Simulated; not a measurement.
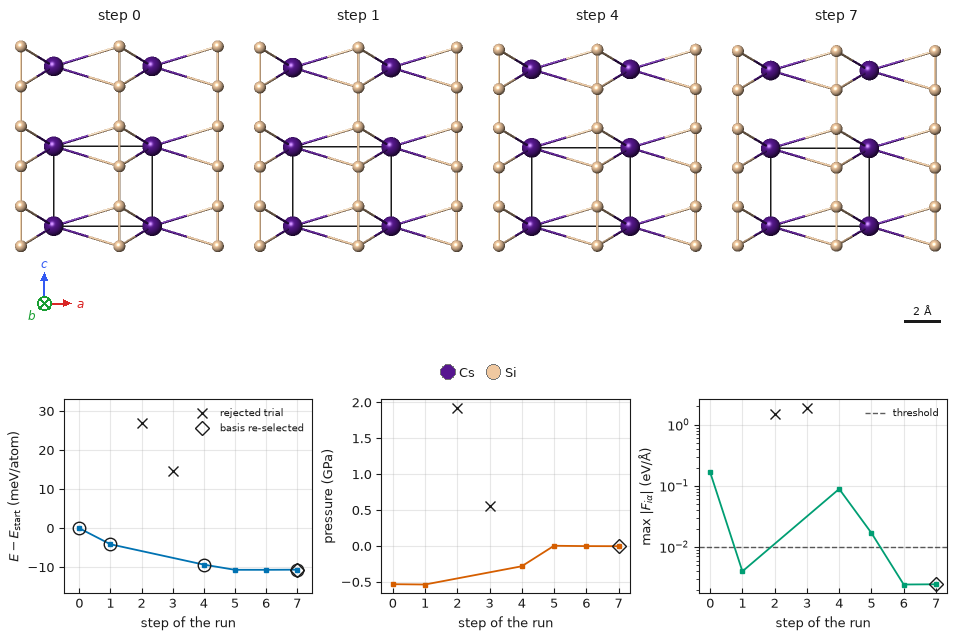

Frames of a relaxation of crystalline CsSi₂ (a generated structure, set up in P-6m2), marked on the history of the run. The picture is a ball-and-stick view of the cell of the calculation, repeated 1 × 1 × 2 with one cell outlined, seen along the b axis.

The run lets cell and atoms move.

All numbers below come from Kohn-Sham DFT of a periodic cell, PBE, built-in PAW.

Input file:
```yaml
crystal:
  lattice:
    - [6.37157, 0.0, 0.0]
    - [-3.18578, 5.51794, 0.0]
    - [0.0, 0.0, 4.47866]
  atoms:
    - { symbol: Cs, position: [0.0, 0.0, 0.0] }
    - { symbol: Si, position: [0.66667, 0.33333, 0.25039] }
    - { symbol: Si, position: [0.66667, 0.33333, 0.74961] }
hamiltonian:
  xc: pbe
  pseudopotentials: { kind: paw }
kpoints:
  mp_grid: { grid: [5, 5, 6] }
scf:
  occupations: { method: fermi_dirac, width: 0.05 }
output:
  forces: true
  stress: true
  eigenvalues: true
relax:
  f_tol: 0.01
  max_steps: 40
  cell: { stress_tol: 0.05 }
```

Launched with:
```bash
dft run input.yaml --threads 2 --pin off --max-ram 5632MiB --backend cpu --events-out ev --progress --plain --runs-dir out
```

What happens along the run?

Answer. No atom moves by more than 0.005 Å relative to the cell. The volume changes by −2.3 %, with a = b 6.372 → 6.383 Å (+0.2 %), c 4.479 → 4.362 Å (−2.6 %). Some distances before and after: Si–Si 2.243 → 2.181 Å. The space group stays P-6m2 (No. 187). After 4 accepted moves (7 points after the start) the energy has fallen by 10.6 meV per atom. Largest force component: 0.17 eV/Å at the start, 0.0025 eV/Å at the end. The pressure goes from −0.53 to 0.00 GPa. The line search rejected the trial steps at points 2, 3 of the run, counted from 0. The SCF was repeated once at an unchanged geometry on a basis and grid sized afresh for the cell, which shifted the energy by less than 0.05 meV per atom at most. At step 2 the optimiser overshot: the energy rose above the start, and later steps came back. Energy changes below include the shifts from bases selected anew. From step 0 to 1: volume −0.8 %, energy −4.1 meV per atom. From step 1 to 4: volume −1.2 %, energy −5.2 meV per atom. From step 4 to 7: volume −0.3 %, energy −1.3 meV per atom.

Cost: the PBE cell relaxation behind this (3 atoms in its input) needed 19 s of wall time on 2 threads of Arm Neoverse V2, with a peak memory of 0.38 GiB. The host was shared, and the program was a development build.
